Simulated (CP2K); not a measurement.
# C 1s spectrum of trifluoroacetonitrile

Trifluoroacetonitrile (C₂NF₃) as a free molecule: its C 1s excitations, computed by linear-response time-dependent DFT in CP2K (PBE with 45 % exact exchange, aug-cc-pVDZ basis) at a relaxed geometry; the core level is corrected by the GW2X method. Each line is drawn as a Gaussian of 0.4 eV full width. Dashed lines mark the ionisation thresholds that lie within the plot.

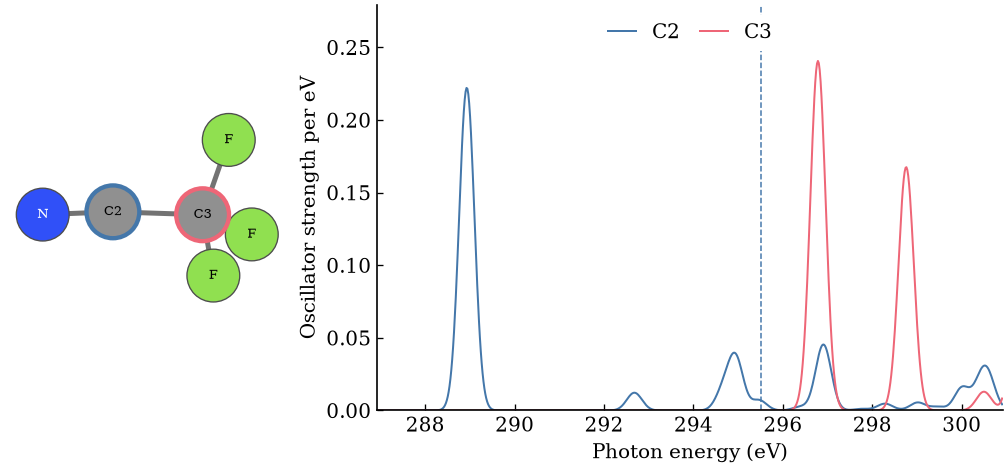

**Which C atom has its first maximum at the lowest photon energy?** C2 (bonded to C and N), at 288.9 eV.

**How far apart are the first maxima of C2 and C3?** 7.9 eV.

The level of C3 is the deepest: its ionisation energy, 302.2 eV, exceeds that of C2 by 6.7 eV. Against measured spectra such C 1s lines come out up to 2.5 eV too high, by how much varies from molecule to molecule. Vibrations aren't included. Past the threshold the finite basis replaces the continuum by separate lines, which shouldn't be read one by one.

Measured cost: 17 s on 2 threads of Arm Neoverse V1, shared host (CP2K, core-level spectrum, PBEh(45%), all-electron, C2F3N, 6 atoms, basis aug-cc-pVDZ).
